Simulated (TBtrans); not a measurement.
# Electron transmission: C₂ in line between two Nb chains

The transmission of C₂ in line between two Nb chains, at zero bias (PBE in SIESTA and TBtrans, DZP basis). The grey steps count the channels that the perfect lead has open at each energy, the most that could pass. The atoms stand where they were built, without relaxation. Both spins are treated alike.

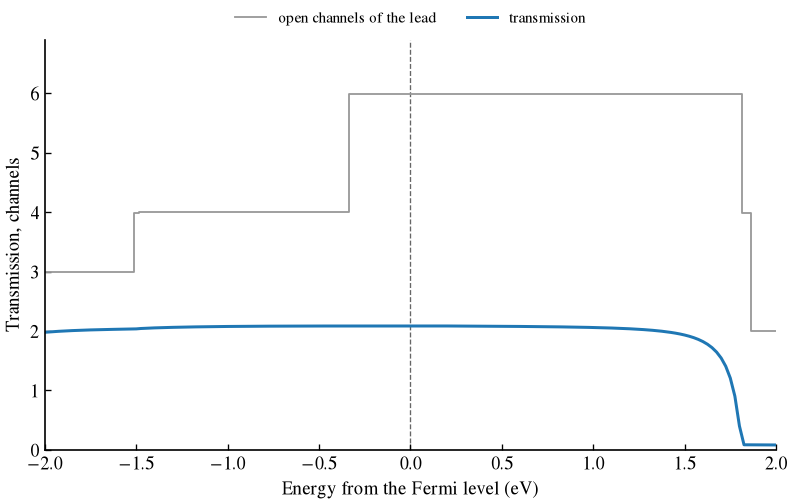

At the Fermi level the lead offers six channels for each spin, of which 2.09 get through. That makes a conductance of 2.09 G₀ (G₀ = 2e²/h). The leads are straight, evenly spaced chains, which a free chain of such atoms needn't be.

Values given without a source come from calculations.

The run (TBtrans, transmission, PBE, Nb6C, 14 atoms, k-mesh 1×1×2, basis DZP, transverse mesh 1×1) took 2.9 s on 4 MPI ranks of Arm Neoverse V1, shared host. The earlier runs whose files it reads are not counted.
